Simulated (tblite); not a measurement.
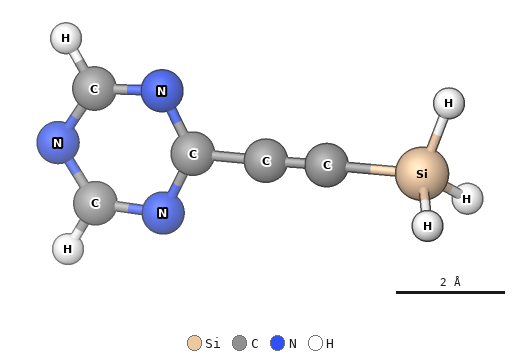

The starting structure (ball-and-stick view, seen at a tilt). Bond lengths as drawn: C–C 1.19 to 1.44 Å, C–H 1.08 Å, C–N 1.32 to 1.34 Å, C–Si 1.87 Å and H–Si 1.48 Å.

# C$_{5}$H$_{5}$N$_{3}$Si: geometry relaxation

The run: geometry relaxation of C$_{5}$H$_{5}$N$_{3}$Si, SMILES [SiH3]C#Cc1ncncn1. Method and program: GFN2-xTB geometry optimisation, gas phase (tblite 0.8.0).

It belongs to a series of runs on one base structure; here: H replaced by SiH3.

**Output**
```
step      E/eV     max force
  0    -644.14702    2.805
  1    -644.05611    6.091
  2    -644.22647    0.460
  3    -644.23307    0.249
  4    -644.23775    0.266
  5    -644.24197    0.123
  6    -644.24279    0.113
  7    -644.24532    0.152
  8    -644.24651    0.145
  9    -644.24750    0.078
 10    -644.24813    0.068
 11    -644.24875    0.084
 12    -644.24918    0.078
 13    -644.24942    0.041
 14    -644.24952    0.027
 15    -644.24957    0.017
 16    -644.24960    0.013
 17    -644.24961    0.007
```

**Trajectory as extended XYZ (Å, eV, eV/Å), 16 of the 18 frames kept, from step=0 to step=17**
```
14
Properties=species:S:1:pos:R:3:forces:R:3 step=0 energy=-644.14702
Si    3.7108   -0.0872    0.0488    0.1990   0.0260   0.0630
C     1.8381   -0.0370    0.0139    2.8030  -0.0790   0.0500
C     0.6506   -0.0179    0.0103   -2.6640   0.0930  -0.0970
C    -0.7857    0.0253   -0.0213    1.3620  -0.8260   0.2820
N    -1.4066   -1.1552    0.1213   -1.0350   0.6950  -0.1950
C    -2.7347   -1.0511    0.0846    0.3990   0.1630   0.0930
N    -3.4261    0.0804   -0.0530    0.8460   0.1050  -0.0060
C    -2.6699    1.1772   -0.1614   -0.1140  -0.3860  -0.0510
N    -1.3434    1.2125   -0.1545   -1.0730   0.1140  -0.0570
H     4.1913   -0.5530    1.3744   -0.2690   0.1000  -0.2850
H     4.2570    1.2665   -0.2060   -0.2480  -0.2400   0.0450
H     4.2145   -1.0082   -0.9932   -0.2370   0.1400   0.1580
H    -3.3023   -1.9684    0.1958    0.0190   0.0550  -0.0360
H    -3.1945    2.1156   -0.2819    0.0110   0.0410   0.0360
14
Properties=species:S:1:pos:R:3:forces:R:3 step=1 energy=-644.05611
Si    3.7136   -0.0868    0.0497    0.8070   0.0110   0.0360
C     1.8782   -0.0382    0.0146   -5.0060   0.0650   0.0000
C     0.6126   -0.0166    0.0089    6.0900  -0.1260  -0.0030
C    -0.7662    0.0135   -0.0173   -1.0320   0.3000   0.0610
N    -1.4214   -1.1453    0.1185    0.0390   0.0080  -0.0600
C    -2.7290   -1.0488    0.0859   -0.3270   0.1220   0.0520
N    -3.4140    0.0819   -0.0531   -0.0150  -0.2260   0.0290
C    -2.6715    1.1717   -0.1621   -0.1230   0.1170  -0.0900
N    -1.3587    1.2142   -0.1554    0.0560  -0.3540   0.0230
H     4.1875   -0.5516    1.3704   -0.2160   0.0630  -0.1810
H     4.2534    1.2631   -0.2053   -0.1860  -0.1510   0.0290
H     4.2111   -1.0062   -0.9909   -0.1930   0.0920   0.1070
H    -3.3020   -1.9676    0.1952    0.0830   0.1410  -0.0400
H    -3.1943    2.1162   -0.2814    0.0240  -0.0620   0.0380
14
Properties=species:S:1:pos:R:3:forces:R:3 step=2 energy=-644.22647
Si    3.7187   -0.0867    0.0500    0.1620   0.0170   0.0130
C     1.8546   -0.0380    0.0147    0.0510  -0.0250   0.0340
C     0.6427   -0.0172    0.0087    0.4580  -0.0220  -0.0410
C    -0.7695    0.0136   -0.0163   -0.0770   0.2610   0.0610
N    -1.4232   -1.1438    0.1178    0.2610   0.0490  -0.0500
C    -2.7301   -1.0478    0.0864   -0.3300   0.0680   0.0450
N    -3.4124    0.0808   -0.0529   -0.1450  -0.1350   0.0210
C    -2.6724    1.1716   -0.1628   -0.1480   0.0870  -0.0790
N    -1.3605    1.2123   -0.1553    0.2400  -0.3800   0.0340
H     4.1857   -0.5510    1.3687   -0.1940   0.0450  -0.1280
H     4.2518    1.2617   -0.2051   -0.1690  -0.1000   0.0200
H     4.2095   -1.0054   -0.9900   -0.1760   0.0650   0.0760
H    -3.3015   -1.9666    0.1949    0.0620   0.1180  -0.0350
H    -3.1942    2.1159   -0.2811    0.0070  -0.0480   0.0310
14
Properties=species:S:1:pos:R:3:forces:R:3 step=3 energy=-644.23307
Si    3.7209   -0.0864    0.0502    0.0970   0.0070   0.0020
C     1.8571   -0.0384    0.0152    0.2440  -0.0280   0.0320
C     0.6476   -0.0175    0.0081    0.0990   0.0050  -0.0360
C    -0.7703    0.0174   -0.0154    0.2080  -0.1140   0.0770
N    -1.4194   -1.1431    0.1170   -0.1420   0.0620  -0.0400
C    -2.7349   -1.0468    0.0871    0.1980   0.0190   0.0400
N    -3.4145    0.0789   -0.0526   -0.1300   0.1000  -0.0020
C    -2.6746    1.1728   -0.1639    0.0760  -0.1300  -0.0380
N    -1.3570    1.2067   -0.1548   -0.1820   0.0200  -0.0080
H     4.1828   -0.5504    1.3668   -0.1650   0.0270  -0.0740
H     4.2493    1.2603   -0.2048   -0.1410  -0.0490   0.0100
H     4.2069   -1.0044   -0.9889   -0.1510   0.0370   0.0430
H    -3.3006   -1.9649    0.1944    0.0040   0.0290  -0.0210
H    -3.1941    2.1152   -0.2806   -0.0140   0.0130   0.0160
14
Properties=species:S:1:pos:R:3:forces:R:3 step=5 energy=-644.24197
Si    3.7286   -0.0858    0.0502   -0.0180   0.0010  -0.0210
C     1.8703   -0.0403    0.0176    0.0040  -0.0150   0.0170
C     0.6600   -0.0175    0.0057    0.0010   0.0020   0.0030
C    -0.7605    0.0158   -0.0108    0.0270   0.0120  -0.0320
N    -1.4205   -1.1394    0.1145    0.0450  -0.0310   0.0230
C    -2.7331   -1.0424    0.0894    0.0160  -0.0050  -0.0110
N    -3.4214    0.0800   -0.0520   -0.0120  -0.0060   0.0140
C    -2.6764    1.1681   -0.1673    0.0490   0.0120   0.0050
N    -1.3598    1.2017   -0.1545    0.0190   0.0190   0.0090
H     4.1705   -0.5486    1.3620   -0.0700  -0.0320   0.0960
H     4.2389    1.2573   -0.2041   -0.0470   0.1070  -0.0200
H     4.1957   -1.0021   -0.9862   -0.0640  -0.0610  -0.0700
H    -3.2991   -1.9614    0.1927    0.0260   0.0210  -0.0070
H    -3.1939    2.1143   -0.2793    0.0240  -0.0240  -0.0060
14
Properties=species:S:1:pos:R:3:forces:R:3 step=6 energy=-644.24279
Si    3.7292   -0.0857    0.0499   -0.0060   0.0030  -0.0120
C     1.8718   -0.0408    0.0181   -0.0240  -0.0130   0.0140
C     0.6615   -0.0175    0.0054   -0.0070   0.0030   0.0050
C    -0.7591    0.0158   -0.0108   -0.0030   0.0000  -0.0300
N    -1.4198   -1.1395    0.1145    0.0460  -0.0060   0.0180
C    -2.7326   -1.0420    0.0895    0.0100   0.0080  -0.0130
N    -3.4225    0.0800   -0.0517    0.0460  -0.0080   0.0110
C    -2.6758    1.1678   -0.1676    0.0090   0.0020   0.0140
N    -1.3597    1.2014   -0.1544    0.0490   0.0110   0.0060
H     4.1680   -0.5489    1.3629   -0.0650  -0.0290   0.0880
H     4.2370    1.2586   -0.2044   -0.0440   0.0990  -0.0190
H     4.1934   -1.0028   -0.9870   -0.0580  -0.0590  -0.0690
H    -3.2985   -1.9607    0.1924    0.0220   0.0080  -0.0040
H    -3.1935    2.1138   -0.2793    0.0260  -0.0190  -0.0090
14
Properties=species:S:1:pos:R:3:forces:R:3 step=7 energy=-644.24532
Si    3.7314   -0.0853    0.0485    0.0340   0.0090   0.0210
C     1.8762   -0.0428    0.0204   -0.0700  -0.0050   0.0020
C     0.6663   -0.0173    0.0048   -0.0450   0.0030   0.0080
C    -0.7542    0.0154   -0.0115   -0.0660   0.0180  -0.0110
N    -1.4167   -1.1393    0.1152    0.0110   0.0260  -0.0020
C    -2.7302   -1.0402    0.0894    0.0140  -0.0090  -0.0020
N    -3.4237    0.0802   -0.0504    0.1500  -0.0250  -0.0030
C    -2.6740    1.1661   -0.1680   -0.0030   0.0250   0.0330
N    -1.3580    1.2008   -0.1537    0.0690  -0.0230  -0.0100
H     4.1572   -0.5508    1.3687   -0.0530  -0.0060   0.0210
H     4.2288    1.2661   -0.2057   -0.0400   0.0320  -0.0080
H     4.1836   -1.0069   -0.9918   -0.0420  -0.0290  -0.0380
H    -3.2959   -1.9582    0.1913    0.0170  -0.0230   0.0040
H    -3.1914    2.1117   -0.2794    0.0240   0.0060  -0.0130
14
Properties=species:S:1:pos:R:3:forces:R:3 step=8 energy=-644.24651
Si    3.7327   -0.0849    0.0481    0.0280   0.0080   0.0270
C     1.8772   -0.0440    0.0217   -0.0660   0.0000  -0.0030
C     0.6674   -0.0171    0.0047   -0.0330   0.0010   0.0060
C    -0.7526    0.0155   -0.0124   -0.0630  -0.0010   0.0090
N    -1.4149   -1.1392    0.1157    0.0170   0.0240  -0.0130
C    -2.7282   -1.0398    0.0893    0.0150  -0.0280   0.0080
N    -3.4219    0.0799   -0.0498    0.1450   0.0000  -0.0120
C    -2.6721    1.1660   -0.1676   -0.0070   0.0130   0.0330
N    -1.3563    1.2005   -0.1535    0.0590   0.0000  -0.0210
H     4.1505   -0.5521    1.3727   -0.0460   0.0110  -0.0250
H     4.2238    1.2712   -0.2067   -0.0410  -0.0180   0.0000
H     4.1776   -1.0100   -0.9954   -0.0390   0.0040  -0.0030
H    -3.2941   -1.9573    0.1908    0.0130  -0.0370   0.0060
H    -3.1897    2.1107   -0.2798    0.0170   0.0240  -0.0110
14
Properties=species:S:1:pos:R:3:forces:R:3 step=9 energy=-644.24750
Si    3.7341   -0.0845    0.0480   -0.0120   0.0020   0.0160
C     1.8771   -0.0451    0.0228   -0.0270   0.0030  -0.0060
C     0.6674   -0.0169    0.0047   -0.0190  -0.0030   0.0040
C    -0.7522    0.0156   -0.0130   -0.0210   0.0060   0.0200
N    -1.4129   -1.1390    0.1160    0.0060  -0.0110  -0.0150
C    -2.7259   -1.0404    0.0893    0.0280  -0.0230   0.0100
N    -3.4179    0.0799   -0.0494    0.0770  -0.0070  -0.0090
C    -2.6700    1.1661   -0.1666    0.0240   0.0280   0.0150
N    -1.3539    1.2008   -0.1538    0.0320   0.0210  -0.0230
H     4.1437   -0.5531    1.3760   -0.0350   0.0210  -0.0520
H     4.2186    1.2756   -0.2076   -0.0380  -0.0550   0.0070
H     4.1716   -1.0127   -0.9988   -0.0350   0.0340   0.0300
H    -3.2923   -1.9572    0.1904    0.0070  -0.0460   0.0070
H    -3.1879    2.1103   -0.2803    0.0120   0.0300  -0.0050
14
Properties=species:S:1:pos:R:3:forces:R:3 step=10 energy=-644.24813
Si    3.7344   -0.0842    0.0483   -0.0520  -0.0040   0.0000
C     1.8764   -0.0456    0.0232    0.0010   0.0050  -0.0070
C     0.6668   -0.0169    0.0048   -0.0030  -0.0040   0.0030
C    -0.7523    0.0159   -0.0131    0.0140  -0.0060   0.0190
N    -1.4116   -1.1393    0.1160    0.0250  -0.0190  -0.0090
C    -2.7241   -1.0412    0.0895    0.0180  -0.0310   0.0080
N    -3.4142    0.0796   -0.0494    0.0180   0.0160  -0.0030
C    -2.6682    1.1670   -0.1656    0.0300   0.0110  -0.0020
N    -1.3520    1.2014   -0.1544    0.0120   0.0340  -0.0150
H     4.1393   -0.5533    1.3770   -0.0240   0.0200  -0.0490
H     4.2151    1.2772   -0.2080   -0.0310  -0.0600   0.0080
H     4.1676   -1.0136   -1.0002   -0.0300   0.0440   0.0420
H    -3.2911   -1.9581    0.1904    0.0110  -0.0330   0.0050
H    -3.1867    2.1106   -0.2808    0.0100   0.0280   0.0000
14
Properties=species:S:1:pos:R:3:forces:R:3 step=11 energy=-644.24875
Si    3.7336   -0.0840    0.0486   -0.0820  -0.0080  -0.0140
C     1.8757   -0.0460    0.0235    0.0180   0.0060  -0.0070
C     0.6663   -0.0170    0.0050    0.0050  -0.0050   0.0040
C    -0.7523    0.0161   -0.0127    0.0420   0.0020   0.0060
N    -1.4097   -1.1398    0.1157    0.0140  -0.0260   0.0010
C    -2.7222   -1.0426    0.0898    0.0200  -0.0030  -0.0020
N    -3.4101    0.0797   -0.0494   -0.0330   0.0000   0.0100
C    -2.6659    1.1680   -0.1648    0.0360   0.0110  -0.0210
N    -1.3497    1.2025   -0.1552   -0.0020   0.0210   0.0000
H     4.1346   -0.5531    1.3769   -0.0090   0.0120  -0.0260
H     4.2110    1.2773   -0.2082   -0.0180  -0.0440   0.0060
H     4.1631   -1.0135   -1.0006   -0.0190   0.0380   0.0360
H    -3.2897   -1.9596    0.1904    0.0150  -0.0180   0.0020
H    -3.1852    2.1115   -0.2812    0.0130   0.0130   0.0050
14
Properties=species:S:1:pos:R:3:forces:R:3 step=12 energy=-644.24918
Si    3.7317   -0.0840    0.0486   -0.0760  -0.0070  -0.0150
C     1.8753   -0.0461    0.0236    0.0120   0.0060  -0.0060
C     0.6662   -0.0171    0.0052    0.0020  -0.0030   0.0050
C    -0.7516    0.0164   -0.0122    0.0360  -0.0070  -0.0050
N    -1.4082   -1.1405    0.1154    0.0210  -0.0060   0.0060
C    -2.7205   -1.0434    0.0900    0.0050   0.0000  -0.0070
N    -3.4075    0.0796   -0.0493   -0.0410   0.0140   0.0140
C    -2.6640    1.1690   -0.1647    0.0180  -0.0120  -0.0260
N    -1.3479    1.2035   -0.1558   -0.0060   0.0040   0.0110
H     4.1309   -0.5526    1.3760    0.0020   0.0030  -0.0020
H     4.2076    1.2762   -0.2082   -0.0060  -0.0190   0.0020
H     4.1595   -1.0125   -1.0000   -0.0080   0.0210   0.0180
H    -3.2884   -1.9611    0.1905    0.0240   0.0070  -0.0010
H    -3.1839    2.1125   -0.2814    0.0170   0.0000   0.0070
14
Properties=species:S:1:pos:R:3:forces:R:3 step=14 energy=-644.24952
Si    3.7279   -0.0842    0.0483   -0.0090  -0.0020   0.0040
C     1.8751   -0.0460    0.0233   -0.0130   0.0050  -0.0060
C     0.6665   -0.0173    0.0056   -0.0100   0.0000   0.0050
C    -0.7501    0.0164   -0.0120   -0.0050  -0.0040  -0.0050
N    -1.4064   -1.1409    0.1154    0.0010   0.0100   0.0010
C    -2.7190   -1.0436    0.0899   -0.0010   0.0100  -0.0030
N    -3.4066    0.0798   -0.0486   -0.0040   0.0030   0.0050
C    -2.6623    1.1690   -0.1656   -0.0060  -0.0140  -0.0080
N    -1.3465    1.2037   -0.1558   -0.0010  -0.0130   0.0060
H     4.1281   -0.5521    1.3752    0.0040  -0.0010   0.0070
H     4.2046    1.2747   -0.2081    0.0000   0.0020  -0.0020
H     4.1563   -1.0111   -0.9990    0.0010  -0.0020  -0.0070
H    -3.2863   -1.9619    0.1905    0.0230   0.0140  -0.0020
H    -3.1820    2.1130   -0.2812    0.0180  -0.0080   0.0030
14
Properties=species:S:1:pos:R:3:forces:R:3 step=15 energy=-644.24957
Si    3.7270   -0.0843    0.0483    0.0090  -0.0010   0.0080
C     1.8749   -0.0458    0.0232   -0.0110   0.0050  -0.0050
C     0.6663   -0.0173    0.0058   -0.0090   0.0010   0.0040
C    -0.7499    0.0162   -0.0122   -0.0110   0.0000   0.0000
N    -1.4062   -1.1407    0.1154   -0.0060   0.0040  -0.0030
C    -2.7188   -1.0433    0.0898    0.0010   0.0090   0.0010
N    -3.4069    0.0799   -0.0483    0.0030  -0.0030   0.0000
C    -2.6622    1.1687   -0.1660   -0.0060  -0.0050   0.0000
N    -1.3464    1.2035   -0.1556   -0.0010  -0.0090  -0.0010
H     4.1279   -0.5521    1.3753    0.0020   0.0000   0.0030
H     4.2043    1.2745   -0.2081   -0.0020   0.0000  -0.0010
H     4.1560   -1.0110   -0.9991    0.0000  -0.0030  -0.0060
H    -3.2854   -1.9616    0.1904    0.0160   0.0060  -0.0010
H    -3.1814    2.1129   -0.2811    0.0140  -0.0040   0.0010
14
Properties=species:S:1:pos:R:3:forces:R:3 step=16 energy=-644.24960
Si    3.7267   -0.0844    0.0484    0.0120  -0.0010   0.0050
C     1.8745   -0.0456    0.0230   -0.0050   0.0040  -0.0040
C     0.6660   -0.0173    0.0060   -0.0040   0.0010   0.0030
C    -0.7500    0.0162   -0.0123   -0.0090  -0.0010   0.0030
N    -1.4062   -1.1406    0.1154   -0.0030   0.0000  -0.0040
C    -2.7186   -1.0430    0.0897   -0.0020   0.0010   0.0030
N    -3.4070    0.0798   -0.0482    0.0020   0.0010  -0.0030
C    -2.6621    1.1684   -0.1662   -0.0040  -0.0020   0.0040
N    -1.3464    1.2033   -0.1556   -0.0020  -0.0010  -0.0050
H     4.1279   -0.5521    1.3755    0.0000   0.0000   0.0010
H     4.2041    1.2745   -0.2082   -0.0020  -0.0020  -0.0010
H     4.1558   -1.0110   -0.9992   -0.0010  -0.0010  -0.0030
H    -3.2847   -1.9613    0.1904    0.0090  -0.0010   0.0000
H    -3.1807    2.1127   -0.2810    0.0080   0.0020   0.0000
14
Properties=species:S:1:pos:R:3:forces:R:3 step=17 energy=-644.24961
Si    3.7267   -0.0844    0.0485    0.0060  -0.0020   0.0020
C     1.8743   -0.0455    0.0228    0.0010   0.0030  -0.0030
C     0.6658   -0.0173    0.0061    0.0000   0.0010   0.0020
C    -0.7502    0.0162   -0.0123   -0.0020   0.0000   0.0030
N    -1.4062   -1.1406    0.1154   -0.0030  -0.0030  -0.0030
C    -2.7185   -1.0429    0.0897   -0.0010  -0.0010   0.0020
N    -3.4069    0.0798   -0.0481   -0.0020  -0.0010  -0.0020
C    -2.6621    1.1683   -0.1662   -0.0020   0.0020   0.0040
N    -1.3464    1.2032   -0.1556   -0.0020   0.0010  -0.0040
H     4.1278   -0.5521    1.3756    0.0010   0.0000   0.0010
H     4.2039    1.2745   -0.2082   -0.0020  -0.0020   0.0000
H     4.1557   -1.0110   -0.9994   -0.0020   0.0010  -0.0010
H    -3.2842   -1.9613    0.1904    0.0030  -0.0060   0.0010
H    -3.1803    2.1127   -0.2809    0.0040   0.0050  -0.0010
```

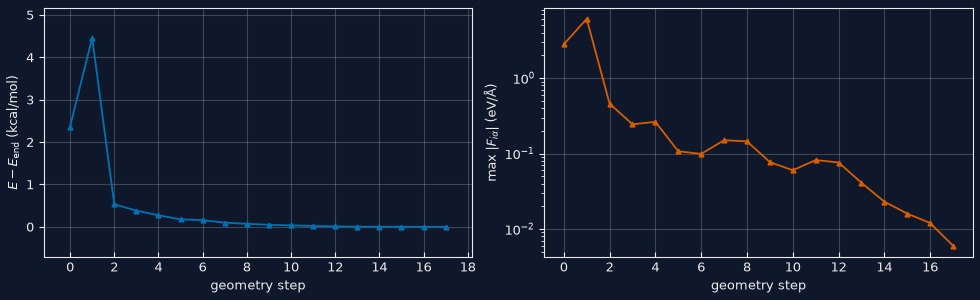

Progress of the relaxation, step by step (steps are counted from 0).

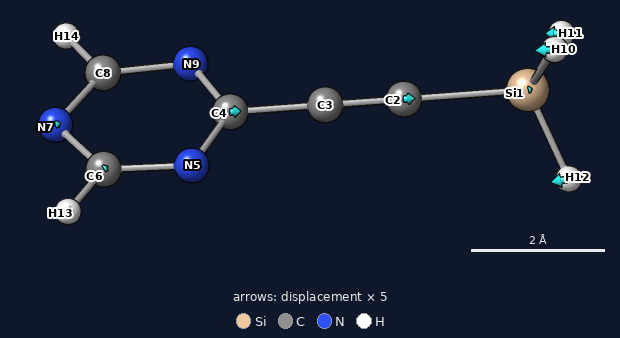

The starting structure with the displacements as teal arrows, magnified 5 times (ball-and-stick view, seen at a tilt). The two geometries are laid on each other by the best rigid fit. Over 17 geometry steps the energy falls by 2.37 kcal/mol. The largest force component goes from 2.8 to 0.006 eV/Å. The atom that moves furthest after the best rigid fit is H10 (0.064 Å). Largest moves by element: H 0.064 Å, C 0.038 Å, N 0.020 Å, Si 0.016 Å. Distances before and after: Si1–H10 1.485 → 1.463 Å, C2–C3 1.188 → 1.209 Å, C3–C4 1.437 → 1.417 Å, Si1–C2 1.874 → 1.853 Å. Among the angles that change: C2–Si1–H10 110.4° → 107.1°, N5–C4–N9 127.4° → 124.1°, H10–Si1–H11 108.7° → 111.5°. (Atoms are counted from 1 in the order of the input.)

This output came from the following input.

**The input**
```
{"job": {"kind": "relax", "xc": "GFN2-xTB", "basis": "xTB"}, "charge": 0, "multiplicity": 1}
Si     3.710800    -0.087200     0.048800
C      1.838100    -0.037000     0.013900
C      0.650600    -0.017900     0.010300
C     -0.785700     0.025300    -0.021300
N     -1.406600    -1.155200     0.121300
C     -2.734700    -1.051100     0.084600
N     -3.426100     0.080400    -0.053000
C     -2.669900     1.177200    -0.161400
N     -1.343400     1.212500    -0.154500
H      4.191300    -0.553000     1.374400
H      4.257000     1.266500    -0.206000
H      4.214500    -1.008200    -0.993200
H     -3.302300    -1.968400     0.195800
H     -3.194500     2.115600    -0.281900
```

The first line tells a small driver script what to run in tblite; the rest is the geometry in Å.

Run as:
```bash
OMP_NUM_THREADS=1 python <driver script> task.json out
```

**Summary**

| quantity | value |
| --- | --- |
| outcome | converged |
| total energy | −644.2496 eV |
| hardware | 1 CPU thread, shared host |
| peak memory | 0.18 GiB |

Time and hardware: the GFN2-xTB geometry optimisation behind this (14 atoms in its input) needed 0.12 s (wall time) on one thread of Arm Neoverse V1. The machine was shared with other jobs, which can slow a run.
